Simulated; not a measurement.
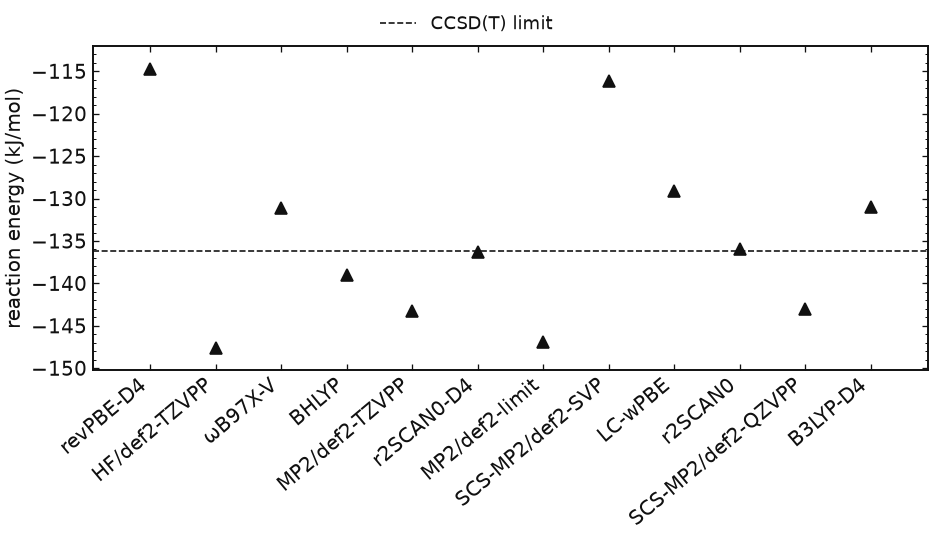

Electronic reaction energy of C₂H₁₀BNSi (CNB(C)[SiH3]) → C₂H₁₀BNSi (CBN[SiH2]C) (SMILES in brackets) at several levels (functionals in def2-TZVPP unless a basis is named), isolated molecules at PBE0-D4 triple-zeta geometries, minima by their frequencies, no zero-point or thermal terms. The line is frozen-core CCSD(T) at the basis limit (MP2 extrapolated from triple and quadruple zeta, plus CCSD(T) less MP2 in a smaller set). No dispersion term is added to BHLYP, LC-wPBE and r2SCAN0. The distance of MP2/def2-TZVPP, SCS-MP2/def2-SVP and SCS-MP2/def2-QZVPP to the limit includes basis error.

Q: What range do the values span, the line included?

A: From −147.6 kJ/mol (HF/def2-TZVPP) to −114.7 kJ/mol (revPBE-D4).

Q: Which level comes closest to the line (CCSD(T) limit), and which misses most?

A: Closest r2SCAN0-D4 (−136.3 kJ/mol), against −136.2 kJ/mol; farthest revPBE-D4 (−114.7 kJ/mol).

Caveats: one conformer of each flexible molecule.
